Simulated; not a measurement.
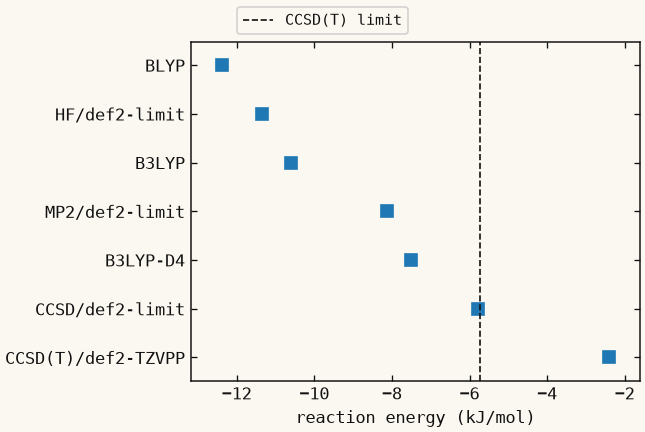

Electronic reaction energy of C₂H₈BN (BNCC) + HCl (Cl) → C₂H₅Cl (CCCl) + BNH₄ (BN) (SMILES in brackets) at several levels (functionals in def2-TZVPP unless a basis is named), isolated molecules at PBE0-D4 triple-zeta geometries, minima by their frequencies, no zero-point or thermal terms. The line is frozen-core CCSD(T) at the basis limit (MP2 extrapolated from triple and quadruple zeta, plus CCSD(T) less MP2 in a smaller set). No dispersion term is added to BLYP and B3LYP. The distance of CCSD(T)/def2-TZVPP to the limit includes basis error.

### What do zero-point energy and temperature add?

Zero-point change 6.9 kJ/mol; at 298.15 K and 1 bar the CCSD(T) limit plus thermal terms gives an enthalpy of reaction of −0.3 and a free energy of −5.1 kJ/mol (harmonic PBE0-D4 modes, ideal gas).

### Give the values.

```
             level  kJ/mol  less CCSD(T) limit
              BLYP   −12.4                −6.7
     HF/def2-limit   −11.4                −5.6
             B3LYP   −10.6                −4.9
    MP2/def2-limit    −8.1                −2.4
          B3LYP-D4    −7.5                −1.8
   CCSD/def2-limit    −5.8                −0.1
CCSD(T)/def2-TZVPP    −2.4                 3.3
     CCSD(T) limit    −5.7                 0.0
```

Caveats: one conformer of each flexible molecule.
